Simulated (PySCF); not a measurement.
Input file:

```
{"job": {"kind": "nmr", "xc": "PBE0", "basis": "pcSseg-2"}, "charge": 0, "multiplicity": 1}
C      1.183719     0.822955    -1.334654
O      0.004953     0.314585    -0.774429
C      0.233226    -0.434955     0.394215
C     -1.112316    -0.802452     0.963766
O     -1.861681     0.338473     1.304643
H      1.709200     1.484049    -0.632193
H      1.868223     0.015735    -1.628800
H      0.908866     1.393642    -2.221746
H      0.816568    -1.340773     0.168165
H      0.798116     0.165409     1.123005
H     -0.976916    -1.386287     1.877100
H     -1.651159    -1.428154     0.238280
H     -1.849374     0.912071     0.531615
```

Command:

```sh
OMP_NUM_THREADS=2 python probes_run.py task.json out
```

Geometry: PBE0-D3(BJ)/def2-TZVP.

Level of theory: PBE0/pcSseg-2, SCF density, gas phase, non-relativistic in PySCF 2.14.0.

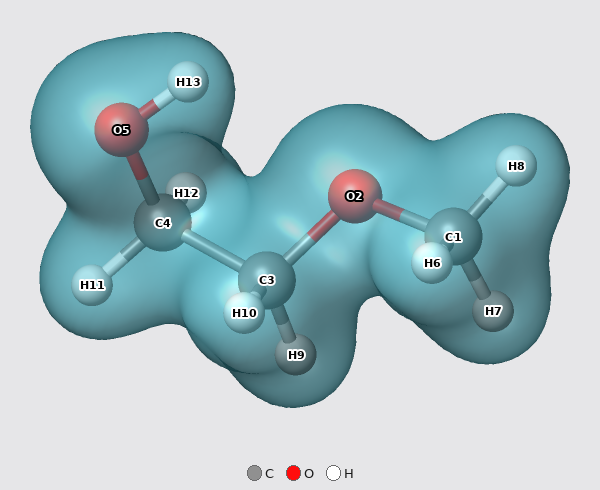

C3H8O2 (SMILES COCCO). Isosurface of the total electron density at 0.2 e/Å³ (cyan), seen at a tilt.

**What does this surface tell about the bonding?**

At this value the surface is in one piece. It bridges the sampled C–O (1.40 Å), C–C (1.51 Å), O–H (0.96 Å) and C–H (1.09 Å) contacts, where the density stays above the isovalue. On the grid the lowest density along these lines, outside the cores, is 1.8 e/Å³ (C–O, 1.40 Å), 1.8 e/Å³ (C–C, 1.51 Å), 2.5 e/Å³ (O–H, 0.96 Å) and 2 e/Å³ (C–H, 1.09 Å).

The PBE0/pcSseg-2 NMR shielding run behind this (13 atoms in its input) took 49 s (wall time) on 2 threads of AMD EPYC, with a peak memory of 1.9 GiB. The host was shared with other jobs, which can slow a run.
